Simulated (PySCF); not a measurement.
# triplet C4H7S−: UMP2/cc-pVDZ (max memory mb 1860)

We compute a single-point energy of triplet C4H7S−. Input form: a Python script.

The calculation is run with PySCF 2.14.0.

## Step 1: The structure to begin with

C4H7S− has 12 atoms, charge -1, and is taken as a triplet. As SMILES of the parent species, `C=C(C)C[S-]`. Geometry: relaxed at GFN2-xTB. That shape belongs to the parent species and isn't relaxed for this state.

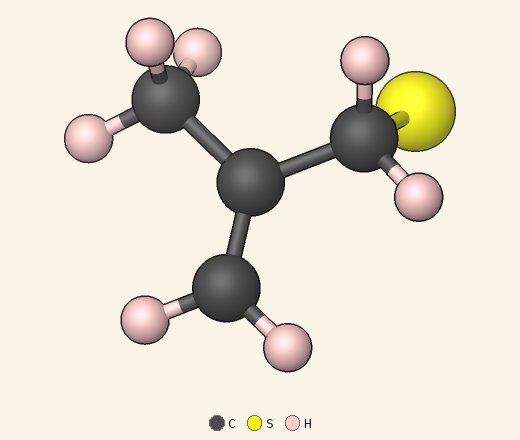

Viewed from a chosen angle; carbon dark grey, sulfur yellow, hydrogen pink.

## Step 2: A single-point energy at UMP2/cc-pVDZ (max memory mb 1860)

The input, input.py:

```python
from pyscf import gto, mp

mol = gto.M(
    atom='''
C   -0.306530   1.376710   0.682700
C   -0.078850   0.171090   0.169980
C    1.238830  -0.526590   0.340480
C   -1.064140  -0.549510  -0.676580
S   -0.496690  -0.419500  -2.405590
H   -1.251990   1.879620   0.554140
H    0.455710   1.927460   1.216500
H    1.583980  -0.856050  -0.637820
H    1.118400  -1.409850   0.973220
H    1.986910   0.128100   0.786830
H   -1.121160  -1.613910  -0.408810
H   -2.064460  -0.107570  -0.595050
''',
    spin=2,
    verbose=4,
    basis='cc-pvdz',
    max_memory=1860,
    charge=-1,
)

mf = mol.UHF()
mf.conv_tol = 1e-10
mf.kernel()
if not mf.converged:
    mf = mf.newton().run(mf.mo_coeff, mf.mo_occ)

pt = mp.MP2(mf, frozen=1).run()
e_tot = pt.e_tot
print('Final energy', e_tot)
```

Launch:

```
$ OMP_NUM_THREADS=1 python input.py
```

Output:

```text
PySCF version 2.14.0

[... 47 lines left out ...]
WARN: HOMO 0.0496538831384457 >= LUMO -0.240643407644835
[... 86 lines left out ...]
converged SCF energy = -552.925959615074  <S^2> = 2.0356798  2S+1 = 3.023693
[... 1 line left out ...]
******** <class 'pyscf.mp.ump2.UMP2'> ********
nocc = (np.int64(24), np.int64(22)), nmo = (108, 108)
frozen orbitals 1
E(UMP2) = -553.624963376165  E_corr = -0.699003761090276
E(SCS-UMP2) = -553.611586692086  E_corr = -0.685627077011583
E_corr(same-spin) = -0.176743195727017
E_corr(oppo-spin) = -0.522260565363259
Final energy -553.6249633761646
```

It took 10 s on 1 thread of Arm Neoverse V1, shared host; peak memory 0.43 GiB.

## Step 3: Summary of results

Level: UMP2/cc-pVDZ (max memory mb 1860), 1 core orbital frozen.

| quantity | value |
| --- | --- |
| total energy | -553.62496 Eh |
| HOMO energy (Hartree–Fock orbitals) (highest over α and β) | 0.35 eV |
| LUMO energy (Hartree–Fock orbitals) (lowest over α and β) | 5.31 eV |
| correlation energy (1 core orbital frozen) | -699.0 mEh |
| ⟨S²⟩ | 2.036 |

In words: The HOMO of this anion lies above zero, so its frontier levels hang on the basis. The HOMO lies at positive energy, 0.35 eV: the electron is unbound at this level or held by a compact basis; values depend on the basis.
